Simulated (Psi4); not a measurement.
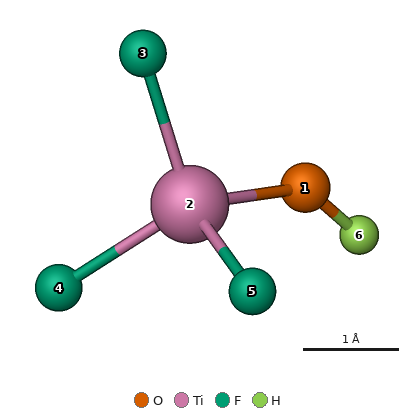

Fig. 1: The structure (ball-and-stick view, seen at a tilt; atoms are numbered from 1 in the order of the input). Sticks mark near contacts. Bond lengths as drawn: F–Ti 1.75 Å, H–O 0.96 Å and O–Ti 1.76 Å.

## Run report: TiHOF3, single-point calculation

- system: TiHOF3
- method: PBE0/def2-SVPD, RKS (Psi4 1.11)

The geometry comes from this level: PBE0-D4/def2-TZVP.

**The input (job.dat)**
```
memory 1600 MB

molecule m {
  0 1
  O     -0.850000     0.554100     0.860000
  Ti     0.347100    -0.222700    -0.172700
  F      1.621000    -0.884700     0.826900
  F     -0.409700    -1.495500    -1.105300
  F      1.008200     0.944500    -1.296700
  H     -1.674500     1.040400     0.841700
  units angstrom
  symmetry c1
}

set basis def2-SVPD
set scf_type df
set guess gwh

result = energy('pbe0')
```

Run on 1 thread of Intel Xeon (Granite Rapids), 16 GiB of memory available, shared host.

Run as:
```bash
psi4 -n 1 job.dat job.out
```

**The program's output**
```
Psi4 1.11 release

   => Loading Basis Set <=

    Name: DEF2-SVPD
    Role: ORBITAL
    Keyword: BASIS

         ---------------------------------------------------------
                                   SCF
                              RKS Reference
                        1 Threads,   1525 MiB Core
         ---------------------------------------------------------

  ==> Geometry <==

    Molecular point group: c1
    Full point group: C1

    Geometry (in Angstrom), charge = 0, multiplicity = 1:

       Center              X                  Y                   Z               Mass
    ------------   -----------------  -----------------  -----------------  -----------------
         O           -1.206932124880     0.784060111717     1.053537324483    15.994914619570
         TI          -0.009832124880     0.007260111717     0.020837324483    47.947941980000
         F            1.264067875120    -0.654739888283     1.020437324483    18.998403162730
         F           -0.766632124880    -1.265539888283    -0.911762675517    18.998403162730
         F            0.651267875120     1.174460111717    -1.103162675517    18.998403162730
         H           -2.031432124880     1.270360111717     1.035237324483     1.007825032230

  Running in c1 symmetry.

  Rotational constants: A =      0.11124  B =      0.10888  C =      0.10855 [cm^-1]
  Rotational constants: A =   3334.86563  B =   3264.01139  C =   3254.38211 [MHz]
  Nuclear repulsion =  330.323335047761248

  Charge       = 0
  Multiplicity = 1
  Electrons    = 58
  Nalpha       = 29
  Nbeta        = 29

  ==> Algorithm <==

  SCF Algorithm Type is DF.
  DIIS enabled.
  MOM disabled.
  Fractional occupation disabled.
  Guess Type is GWH.
  Energy threshold   = 1.00e-06
  Density threshold  = 1.00e-06
  Integral threshold = 1.00e-12

  ==> Primary Basis <==

  Basis Set: DEF2-SVPD
    Blend: DEF2-SVPD
    Number of shells: 52
    Number of basis functions: 134
    Number of Cartesian functions: 147
    Spherical Harmonics?: true
    Max angular momentum: 3

  ==> DFT Potential <==

   => LibXC <=

    Version 7.1.2

   => Composite Functional: PBE0 <=

    PBE0 Hyb-GGA Exchange-Correlation Functional

    Deriv               =              1
    GGA                 =           TRUE
    Meta                =          FALSE

    Exchange Hybrid     =           TRUE
    MP2 Hybrid          =          FALSE

   => Exchange Functionals <=

    0.7500   Perdew, Burke & Ernzerhof

   => Exact (HF) Exchange <=

    0.2500               HF

   => Correlation Functionals <=

    1.0000   Perdew, Burke & Ernzerhof

   => LibXC Density Thresholds  <==

    XC_HYB_GGA_XC_PBEH:  1.00E-15

   => Molecular Quadrature <=

    Radial Scheme          =       TREUTLER
    Pruning Scheme         =           NONE
    Nuclear Scheme         =       TREUTLER

    Blocking Scheme        =         OCTREE
    BS radius alpha        =              1
    Pruning alpha          =              1
    Radial Points          =             75
    Spherical Points       =            302
    Total Points           =         131621
    Total Blocks           =           1027
    Max Points             =            256
    Max Functions          =            131
    Weights Tolerance      =       1.00E-15

   => Loading Basis Set <=

    Name: (DEF2-SVPD AUX)
    Role: JKFIT
    Keyword: DF_BASIS_SCF

  ==> Integral Setup <==

  DFHelper Memory: AOs need 0.086 GiB; user supplied 0.718 GiB.
  SCF_SUBTYPE=INCORE selected. In-core MEM_DF algorithm will be used.
  Using in-core AOs.

  ==> MemDFJK: Density-Fitted J/K Matrices <==

    J tasked:                   Yes
    K tasked:                   Yes
    wK tasked:                   No
    Memory [MiB]:               735
    Algorithm:                 Core
    Schwarz Cutoff:           1E-12
    Mask sparsity (%):       1.2809
    Fitting Condition:        1E-10

   => Auxiliary Basis Set <=

  Basis Set: (DEF2-SVPD AUX)
    Blend: DEF2-UNIVERSAL-JKFIT
    Number of shells: 164
    Number of basis functions: 590
    Number of Cartesian functions: 769
    Spherical Harmonics?: true
    Max angular momentum: 6

  Cached 100.0% of DFT collocation blocks in 0.400 [GiB].

  Minimum eigenvalue in the overlap matrix is 3.8248972147E-04.
  Reciprocal condition number of the overlap matrix is 5.8722056950E-05.
    Using symmetric orthogonalization.

  ==> Pre-Iterations <==

  SCF Guess: Generalized Wolfsberg-Helmholtz applied to core Hamiltonian.

   -------------------------------------------------------
    Irrep   Nso     Nmo     Nalpha   Nbeta   Ndocc  Nsocc
   -------------------------------------------------------
     A        134     134      29      29      29       0
   -------------------------------------------------------
    Total     134     134      29      29      29       0
   -------------------------------------------------------

  ==> Iterations <==

                           Total Energy        Delta E     RMS |[F,P]|

   @DF-RKS iter   1: -1198.81829765854468   -1.19882e+03   1.09714e-01 ADIIS
   @DF-RKS iter   2: -1187.85512708911187    1.09632e+01   4.50241e-02 ADIIS/DIIS
   @DF-RKS iter   3: -1184.70672412473368    3.14840e+00   4.32735e-02 ADIIS/DIIS
   @DF-RKS iter   4: -1222.68603431981205   -3.79793e+01   1.44455e-02 ADIIS/DIIS
   @DF-RKS iter   5: -1223.43499749598232   -7.48963e-01   1.04700e-02 ADIIS/DIIS
   @DF-RKS iter   6: -1223.95365890612561   -5.18661e-01   5.45113e-03 ADIIS/DIIS
   @DF-RKS iter   7: -1224.16232623665769   -2.08667e-01   1.10021e-03 ADIIS/DIIS
   @DF-RKS iter   8: -1224.16464148275691   -2.31525e-03   8.24964e-04 ADIIS/DIIS
   @DF-RKS iter   9: -1224.16900509647121   -4.36361e-03   3.44198e-04 ADIIS/DIIS
   @DF-RKS iter  10: -1224.16978636830095   -7.81272e-04   1.71531e-04 ADIIS/DIIS
   @DF-RKS iter  11: -1224.17000824594925   -2.21878e-04   1.40085e-05 DIIS
   @DF-RKS iter  12: -1224.17000991538816   -1.66944e-06   2.77812e-06 DIIS
   @DF-RKS iter  13: -1224.17000996766365   -5.22755e-08   6.89594e-07 DIIS
  Energy and wave function converged.

  ==> Post-Iterations <==

   Electrons on quadrature grid:
      Ntotal   =   58.0000610265 ; deviation = 6.103e-05

    Orbital Energies [Eh]
    ---------------------

    Doubly Occupied:

       1A   -179.253374     2A    -24.792139     3A    -24.792013
       4A    -24.790549     5A    -20.148363     6A    -19.265223
       7A    -16.834733     8A    -16.834529     9A    -16.833872
      10A     -2.536671    11A     -1.643336    12A     -1.642063
      13A     -1.638279    14A     -1.182515    15A     -1.171542
      16A     -1.169940    17A     -1.029822    18A     -0.568344
      19A     -0.503935    20A     -0.502259    21A     -0.491586
      22A     -0.484468    23A     -0.484032    24A     -0.466553
      25A     -0.454921    26A     -0.454790    27A     -0.444566
      28A     -0.401813    29A     -0.394966

    Virtual:

      30A     -0.104134    31A     -0.099091    32A     -0.063037
      33A     -0.054311    34A     -0.054207    35A     -0.015749
      36A      0.025007    37A      0.042973    38A      0.043523
      39A      0.088189    40A      0.126339    41A      0.135713
      42A      0.140073    43A      0.161494    44A      0.162314
      45A      0.189092    46A      0.193413    47A      0.215151
      48A      0.226337    49A      0.234137    50A      0.237344
      51A      0.255188    52A      0.261342    53A      0.265055
      54A      0.281185    55A      0.313865    56A      0.322393
      57A      0.357021    58A      0.367151    59A      0.385279
      60A      0.409158    61A      0.423704    62A      0.496682
      63A      0.506488    64A      0.511152    65A      0.534349
      66A      0.570338    67A      0.570847    68A      0.589765
      69A      0.613632    70A      0.617772    71A      0.638409
      72A      0.665573    73A      0.683987    74A      0.687070
      75A      0.723577    76A      0.736820    77A      0.787134
      78A      0.790013    79A      0.873376    80A      0.878574
      81A      0.886120    82A      0.895887    83A      0.901808
      84A      0.946587    85A      1.000483    86A      1.057955
      87A      1.074697    88A      1.168492    89A      1.209638
      90A      1.253782    91A      1.312201    92A      1.363844
      93A      1.460615    94A      1.464707    95A      1.513011
      96A      1.544772    97A      1.636231    98A      1.639629
      99A      1.664038   100A      1.687647   101A      1.790660
     102A      1.795982   103A      1.799245   104A      1.831819
     105A      1.832576   106A      1.839921   107A      1.873237
     108A      1.886958   109A      1.900076   110A      1.912919
     111A      1.922251   112A      1.932197   113A      2.063265
     114A      2.338880   115A      2.837757   116A      2.855378
     117A      3.037624   118A      3.115521   119A      3.300891
     120A      3.302612   121A      3.305648   122A      3.321164
     123A      3.330808   124A      3.334138   125A      3.349828
     126A      3.352494   127A      3.423110   128A      3.440128
     129A      3.443069   130A      3.487415   131A      3.628761
     132A      3.642467   133A      3.764362   134A      3.909879

    Final Occupation by Irrep:
              A
    DOCC [    29 ]
    NA   [    29 ]
    NB   [    29 ]

  @DF-RKS Final Energy: -1224.17000996766365

   => Energetics <=

    Nuclear Repulsion Energy =            330.3233350477612476
    One-Electron Energy =               -2342.7366970441294143
    Two-Electron Energy =                 850.1348192679595286
    DFT Exchange-Correlation Energy =     -61.8914672392549932
    Empirical Dispersion Energy =           0.0000000000000000
    VV10 Nonlocal Energy =                  0.0000000000000000
    Total Energy =                      -1224.1700099676636455

Computation Completed

Properties will be evaluated at   0.000000,   0.000000,   0.000000 [a0]

Properties computed using the SCF density matrix

 Multipole Moments:

 ------------------------------------------------------------------------------------
     Multipole            Electronic (a.u.)      Nuclear  (a.u.)        Total (a.u.)
 ------------------------------------------------------------------------------------

 L = 1.  Multiply by 2.5417464519 to convert [e a0] to [Debye]
 Dipole X            :          2.1307879           -2.9571630           -0.8263750
 Dipole Y            :         -1.3656969            1.8711813            0.5054844
 Dipole Z            :         -1.5875022            1.8359914            0.2484892
 Magnitude           :                                                    1.0000785

 ------------------------------------------------------------------------------------

	total time  =          5 seconds =       0.08 minutes

    Psi4 run time: 0:00:05.36
```

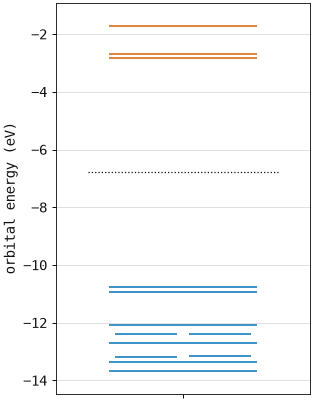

Fig. 2: Orbital energies near the frontier; the dotted line parts filled from empty levels, and levels within 0.02 eV of each other stand side by side. Highest filled −10.75 eV, lowest empty −2.83 eV, 7.92 eV apart.

**Key numbers**

- outcome: converged
- total energy: −1224.170010 hartree
- basis functions: 134
- HOMO: −10.75 eV
- LUMO: −2.83 eV
- dipole moment: 2.54 D
- wall time: 6.3 s
- peak memory: 0.71 GiB
